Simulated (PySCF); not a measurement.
**C$_{3}$H$_{11}$NO$_{2}$Si$_{2}$: density, localisation and related maps**

```xyz
19

C     1.9051   -1.8162    1.9131
O     1.0909   -1.4524    0.8439
Si   -0.0535   -0.2897    0.8904
Si    0.6232    1.9033    0.9879
N    -0.7118   -0.5327   -0.7219
C    -1.1933    0.5233   -1.3911
C    -1.7815    0.2441   -2.7554
O    -1.1538    1.6487   -0.9202
H     2.6264   -2.5529    1.5581
H     2.4374   -0.9503    2.3123
H     1.3078   -2.2532    2.7172
H    -1.1377   -0.7659    1.7754
H    -0.4425    2.8048    1.4055
H     1.6660    2.0309    2.0421
H     1.3049    2.3732   -0.2193
H    -0.7329   -1.4286   -1.1823
H    -1.0090   -0.1502   -3.4131
H    -2.1763    1.1647   -3.1758
H    -2.5792   -0.4917   -2.6741
```

Geometry: GFN2-xTB.

Method: PBE0/pcSseg-1, SCF density, gas phase, non-relativistic in PySCF 2.14.0.

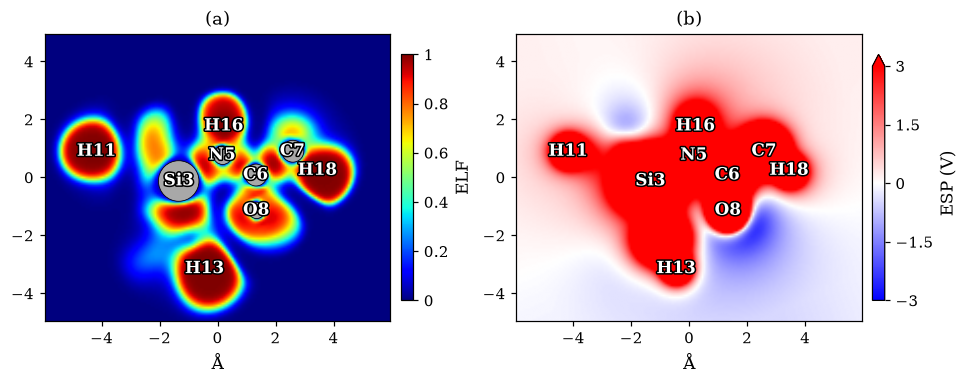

Figure 1. (a) electron localisation function; (b) molecular electrostatic potential on the plane of atoms N5, C6 and O8. Grey discs cover the atomic cores in the ELF map.

**What does the map show?**

Atoms in the plane: Si, N, C, O and H. C–O (1.22 Å): the ELF peaks at about 0.85 between the atoms; a short, multiple covalent bond. C–N (1.34 Å): the ELF peaks at about 0.90 between the atoms: a covalent bond. C–C (1.51 Å): the ELF peaks at about 0.95 between the atoms; a shared electron pair. Si–N (1.76 Å): the ELF peaks at about 0.95 between the atoms; a shared but strongly polarised pair. N–H (1.01 Å): the ELF climbs to about 1 towards the hydrogen, as it does in any bond to H: an ordinary covalent bond to hydrogen. The ELF also peaks beside O8, away from the bonds: lone-pair regions. In this plane, outside the dense part of the molecule, the potential is most negative (−2.4 V) near O8.

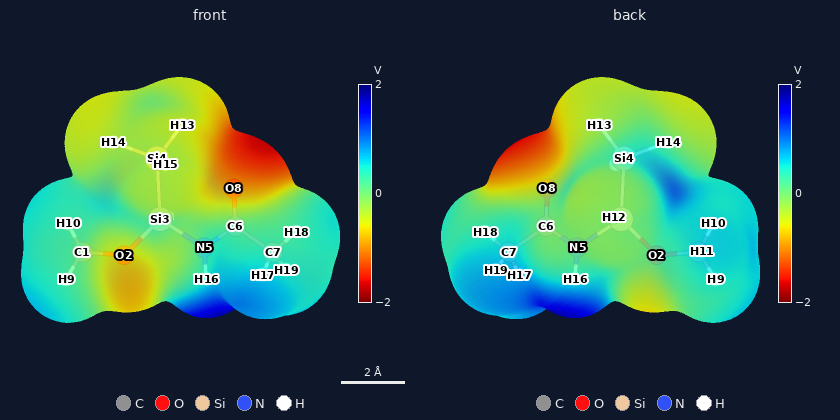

Figure 2. The molecular electrostatic potential painted on the density surface at 0.001 e/bohr³, seen from the front and from behind; the colour scale runs from red (negative) to blue (positive).

**Which sites attract a positive test charge, and which a negative one?**

A positive charge is drawn to the negative regions and a negative charge to the positive ones. The most negative region (about −1.6 V, or −37 kcal/mol for a unit charge) lies over O8, the most positive (about +1.7 V, or +39 kcal/mol for a unit charge) over H16. O8 is a likely acceptor of a hydrogen bond.

**What dipole moment does the calculation give?**

Its dipole moment is 3.52 D.

Run time: the PBE0/pcSseg-1 NMR shielding run behind this (19 atoms in its input) took 82 s on one thread of Arm Neoverse N1, with a peak memory of 0.91 GiB. The host was shared with other jobs.
